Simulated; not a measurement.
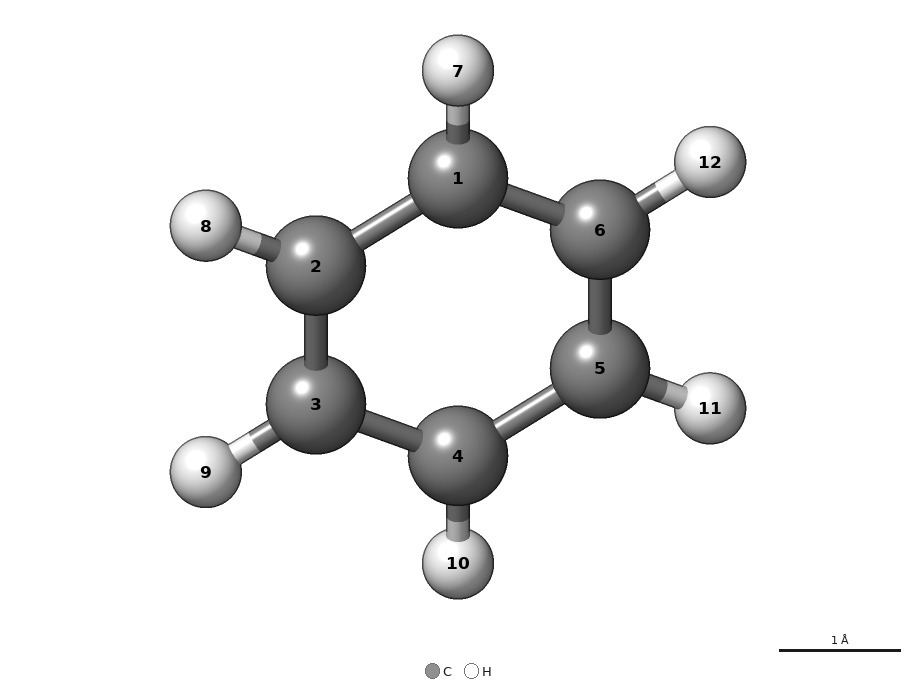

Simulated data, not a measurement (program: the program).

The atoms are numbered. State: charge −1, doublet. Geometry: a fixed input geometry, not necessarily a minimum.

Give these bond angles: C2–C1–C6, C2–C1–H7.

```
   angle  degrees
C2–C1–C6    120.0
C2–C1–H7    120.0
```
